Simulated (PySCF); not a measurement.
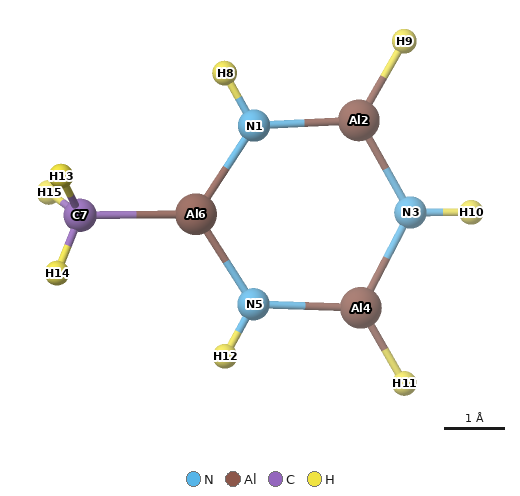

**Figure 1.** The input geometry (ball-and-stick view, seen at a tilt; atoms are numbered from 1 in the order of the input). Sticks mark near contacts. Bond lengths as drawn: Al–C 1.98 Å, Al–H 1.48 to 1.55 Å, Al–N 1.79 to 1.84 Å, C–H 1.07 to 1.10 Å and H–N 1.00 to 1.04 Å.

**Geometry relaxation, with input and output: CH₈Al₃N₃**

CH₈Al₃N₃, computed with PBE0-D3(BJ)/def2-SVP geometry optimisation, gas phase (PySCF 2.14.0).

## Input file
```
{"job": {"xc": "PBE0", "basis": "def2-SVP", "d3": "d3bj", "grid": 2, "kind": "geom", "shake": 0.01}, "charge": 0, "multiplicity": 1}
N     -1.124950     0.453776     0.879756
Al    -0.067888     1.624563     1.745345
N      1.660897     1.671431     1.261699
Al     2.348971     0.604342    -0.043722
N      1.149548    -0.511583    -0.871755
Al    -0.618544    -0.619605    -0.466375
C     -1.852601    -1.840709    -1.415142
H     -2.113516     0.451053     1.135441
H     -0.591894     2.545970     2.872455
H      2.313614     2.310039     1.756482
H      3.783520     0.638466    -0.418790
H      1.508038    -1.104990    -1.599303
H     -2.491952    -2.411579    -0.724025
H     -1.347009    -2.539657    -2.052375
H     -2.567159    -1.296889    -2.045021
```

The first line tells a small driver script what to run in PySCF; the rest is the geometry in Å.

Run as:
```bash
OMP_NUM_THREADS=1 python <driver script> task.json out
```

## The program's output
```
step   0  E = -933.73412896  max force = 0.044556
step   1  E = -933.73999854  max force = 0.005462
step   2  E = -933.74015231  max force = 0.003750
step   3  E = -933.74053815  max force = 0.000585
step   4  E = -933.74057164  max force = 0.000315
step   5  E = -933.74062312  max force = 0.000328
step   6  E = -933.74062644  max force = 0.000208
optimisation converged
```

## Trajectory as extended XYZ (Å, eV, eV/Å), 7 frames, from step=0 to step=6
```
15
Properties=species:S:1:pos:R:3:forces:R:3 step=0 energy=-25408.19982
N    -1.1249    0.4538    0.8798   -0.0224   0.1766   0.0427
Al   -0.0679    1.6246    1.7453    0.2166  -0.3121  -0.3234
N     1.6609    1.6714    1.2617    0.6025   0.0319  -0.0980
Al    2.3490    0.6043   -0.0437   -2.2912  -0.2305   0.3876
N     1.1496   -0.5116   -0.8718   -0.1146   0.9333   1.0115
Al   -0.6185   -0.6196   -0.4664    0.2594  -0.3164  -0.3128
C    -1.8526   -1.8407   -1.4151   -0.3854   0.7758   0.7855
H    -2.1135    0.4511    1.1354    0.1567  -0.0076  -0.0072
H    -0.5919    2.5460    2.8725   -0.2598   0.3385   0.4173
H     2.3136    2.3100    1.7565   -0.6182  -0.5526  -0.4333
H     3.7835    0.6385   -0.4188    1.6512   0.0328  -0.4332
H     1.5080   -1.1050   -1.5993    0.2071  -0.3414  -0.4273
H    -2.4920   -2.4116   -0.7240    0.0989  -0.0875   0.1521
H    -1.3470   -2.5397   -2.0524    0.5490  -0.6925  -0.5793
H    -2.5672   -1.2969   -2.0450   -0.0500   0.2517  -0.1821
15
Properties=species:S:1:pos:R:3:forces:R:3 step=1 energy=-25408.35954
N    -1.1138    0.4263    0.9128   -0.1040   0.0393   0.0240
Al   -0.1133    1.6883    1.6961    0.0397  -0.0595  -0.0542
N     1.5680    1.7507    1.0717   -0.0399   0.0522   0.0938
Al    2.3117    0.6439   -0.1218   -0.0566   0.0789   0.0939
N     1.1632   -0.5383   -0.7990    0.0417  -0.2732  -0.2809
Al   -0.5806   -0.6840   -0.3982   -0.0336   0.0481   0.0605
C    -1.8095   -1.8976   -1.3109    0.0029  -0.0574  -0.0876
H    -2.0866    0.3662    1.2029   -0.0503  -0.0268   0.0069
H    -0.6563    2.6575    2.8438    0.0498  -0.0779  -0.1140
H     2.1684    2.4629    1.4671    0.1859   0.2023   0.1312
H     3.8424    0.7049   -0.5292    0.0156   0.0140  -0.0115
H     1.5311   -1.1753   -1.5052   -0.0596   0.0263   0.0444
H    -2.4306   -2.4679   -0.6022    0.0024  -0.0306   0.0459
H    -1.2918   -2.6237   -1.9604   -0.0129   0.0287   0.0481
H    -2.5123   -1.3386   -1.9524    0.0187   0.0356  -0.0004
15
Properties=species:S:1:pos:R:3:forces:R:3 step=2 energy=-25408.36373
N    -1.1264    0.4279    0.9011    0.1353   0.0207  -0.0757
Al   -0.0934    1.6729    1.6727   -0.0889   0.1314   0.1616
N     1.6049    1.7864    1.1065   -0.0936  -0.1236  -0.0562
Al    2.2849    0.6541   -0.1066    0.1928  -0.0045  -0.0688
N     1.1582   -0.5460   -0.8192   -0.0567   0.1089   0.0981
Al   -0.5864   -0.6843   -0.4059   -0.0744  -0.0769  -0.0333
C    -1.8145   -1.9061   -1.3095   -0.0173  -0.0330  -0.0184
H    -2.0997    0.3732    1.1948    0.0469   0.0171   0.0064
H    -0.6488    2.6293    2.8113   -0.0148   0.0108   0.0017
H     2.2122    2.4947    1.5174   -0.0756  -0.1092  -0.0508
H     3.8146    0.7087   -0.5229    0.0209   0.0017  -0.0202
H     1.5282   -1.1786   -1.5260    0.0018   0.0409   0.0341
H    -2.4308   -2.4746   -0.5931    0.0105   0.0039   0.0054
H    -1.2955   -2.6343   -1.9531    0.0035   0.0033   0.0100
H    -2.5172   -1.3482   -1.9524    0.0095   0.0085   0.0060
15
Properties=species:S:1:pos:R:3:forces:R:3 step=3 energy=-25408.37423
N    -1.1208    0.4368    0.8961   -0.0074   0.0149  -0.0219
Al   -0.1028    1.6827    1.6840    0.0033  -0.0059   0.0028
N     1.5926    1.7637    1.1026    0.0167   0.0030   0.0175
Al    2.3007    0.6527   -0.1147   -0.0156  -0.0106   0.0010
N     1.1564   -0.5351   -0.8177    0.0073   0.0239   0.0020
Al   -0.5884   -0.6821   -0.4082    0.0055   0.0077   0.0155
C    -1.8143   -1.9098   -1.3072   -0.0127  -0.0220  -0.0053
H    -2.0942    0.3814    1.1876   -0.0012   0.0002   0.0073
H    -0.6546    2.6429    2.8209   -0.0054   0.0068  -0.0055
H     2.2010    2.4671    1.5167   -0.0118  -0.0301  -0.0081
H     3.8309    0.7127   -0.5316   -0.0025   0.0055  -0.0095
H     1.5233   -1.1671   -1.5259    0.0047  -0.0031  -0.0069
H    -2.4283   -2.4771   -0.5879    0.0080   0.0052   0.0016
H    -1.2935   -2.6389   -1.9481    0.0048   0.0009   0.0049
H    -2.5179   -1.3546   -1.9513    0.0063   0.0036   0.0046
15
Properties=species:S:1:pos:R:3:forces:R:3 step=4 energy=-25408.37514
N    -1.1248    0.4446    0.8897   -0.0087   0.0107  -0.0162
Al   -0.1041    1.6838    1.6841    0.0077  -0.0079  -0.0022
N     1.5941    1.7545    1.1097    0.0018  -0.0046   0.0128
Al    2.3004    0.6526   -0.1164   -0.0063  -0.0034   0.0048
N     1.1544   -0.5292   -0.8240    0.0006   0.0067  -0.0064
Al   -0.5894   -0.6776   -0.4104    0.0003   0.0015   0.0076
C    -1.8119   -1.9133   -1.3033   -0.0025  -0.0130   0.0006
H    -2.0988    0.3907    1.1800    0.0026  -0.0014   0.0021
H    -0.6564    2.6467    2.8184   -0.0034   0.0063  -0.0038
H     2.2053    2.4511    1.5295    0.0070  -0.0022   0.0056
H     3.8294    0.7158   -0.5376   -0.0028   0.0059  -0.0062
H     1.5200   -1.1593   -1.5347   -0.0018  -0.0010  -0.0026
H    -2.4228   -2.4787   -0.5801    0.0019   0.0025   0.0015
H    -1.2884   -2.6437   -1.9404    0.0026   0.0003   0.0015
H    -2.5170   -1.3626   -1.9492    0.0010  -0.0004   0.0008
15
Properties=species:S:1:pos:R:3:forces:R:3 step=5 energy=-25408.37654
N    -1.1335    0.4698    0.8655   -0.0075  -0.0007   0.0023
Al   -0.1045    1.6871    1.6831    0.0054  -0.0072  -0.0087
N     1.6037    1.7302    1.1372   -0.0044  -0.0027   0.0056
Al    2.2986    0.6550   -0.1183    0.0044   0.0012   0.0019
N     1.1459   -0.5087   -0.8431   -0.0029  -0.0125  -0.0083
Al   -0.5951   -0.6659   -0.4212    0.0026   0.0000  -0.0057
C    -1.8071   -1.9285   -1.2919    0.0169   0.0164   0.0168
H    -2.1088    0.4216    1.1519   -0.0042   0.0008  -0.0005
H    -0.6613    2.6574    2.8087   -0.0008   0.0026   0.0020
H     2.2238    2.4060    1.5767    0.0091   0.0149   0.0074
H     3.8231    0.7284   -0.5544   -0.0025   0.0024   0.0012
H     1.5083   -1.1319   -1.5615   -0.0002  -0.0012  -0.0024
H    -2.4087   -2.4871   -0.5561   -0.0069  -0.0023  -0.0011
H    -1.2756   -2.6635   -1.9166   -0.0011  -0.0021  -0.0049
H    -2.5186   -1.3947   -1.9446   -0.0078  -0.0095  -0.0057
15
Properties=species:S:1:pos:R:3:forces:R:3 step=6 energy=-25408.37663
N    -1.1357    0.4732    0.8615   -0.0006  -0.0016   0.0021
Al   -0.1051    1.6870    1.6825   -0.0002  -0.0004  -0.0019
N     1.6047    1.7275    1.1416    0.0005  -0.0025   0.0018
Al    2.2984    0.6556   -0.1179    0.0014   0.0001  -0.0002
N     1.1455   -0.5064   -0.8462   -0.0015  -0.0035   0.0011
Al   -0.5953   -0.6637   -0.4233    0.0004  -0.0010  -0.0062
C    -1.8055   -1.9306   -1.2899    0.0075   0.0107   0.0084
H    -2.1114    0.4260    1.1468    0.0006   0.0006  -0.0025
H    -0.6629    2.6582    2.8071    0.0004   0.0003   0.0007
H     2.2255    2.4014    1.5837    0.0007   0.0055   0.0009
H     3.8223    0.7317   -0.5553   -0.0009   0.0011   0.0015
H     1.5077   -1.1284   -1.5658   -0.0010   0.0010   0.0005
H    -2.4061   -2.4882   -0.5523   -0.0026  -0.0016  -0.0008
H    -1.2729   -2.6666   -1.9125   -0.0008  -0.0020  -0.0022
H    -2.5190   -1.4016   -1.9445   -0.0038  -0.0066  -0.0032
```

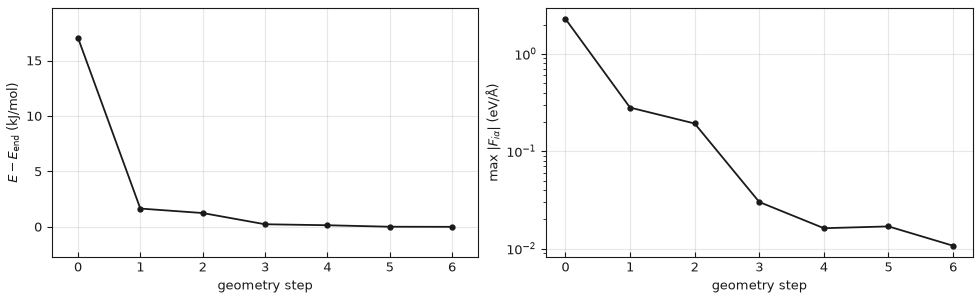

**Figure 2.** Progress of the relaxation, step by step (steps are counted from 0).

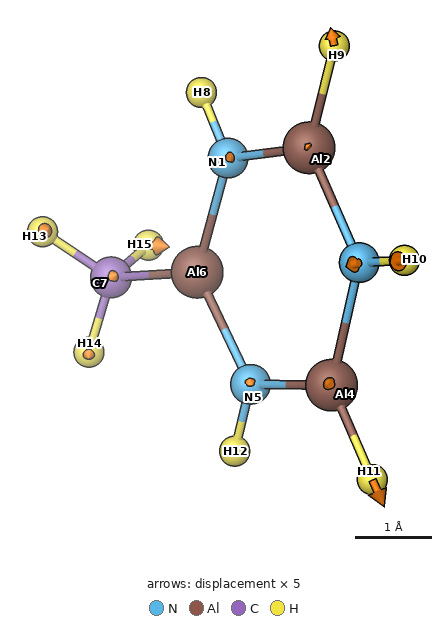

**Figure 3.** The starting structure with the displacements as orange arrows, magnified 5 times (ball-and-stick view, seen at a tilt). The two geometries are laid on each other by the best rigid fit. After 6 geometry steps the energy has fallen by 17.1 kJ/mol. The largest force component goes from 2.3 to 0.011 eV/Å. The largest move after the best rigid fit is that of H11, 0.082 Å. Largest moves by element: H 0.082 Å, N 0.055 Å, Al 0.036 Å, C 0.030 Å. Among the contacts that change: Al4–H11 1.483 → 1.587 Å, Al4–N5 1.836 → 1.792 Å, Al2–H9 1.547 → 1.587 Å, C7–H14 1.072 → 1.101 Å. Among the angles that change: H13–C7–H15 103.8° → 106.7°. (Atoms are counted from 1 in the order of the input.)

## Results in brief

| quantity | value |
| --- | --- |
| outcome | converged |
| total energy | −933.740626 hartree |
| dipole moment | 0.87 D |
| point group | C1 |
| hardware | 1 CPU thread, shared host |
| wall time | 95 s |
| peak memory | 0.77 GiB |

Hardware used: one thread of Arm Neoverse V1. The machine was shared with other jobs.
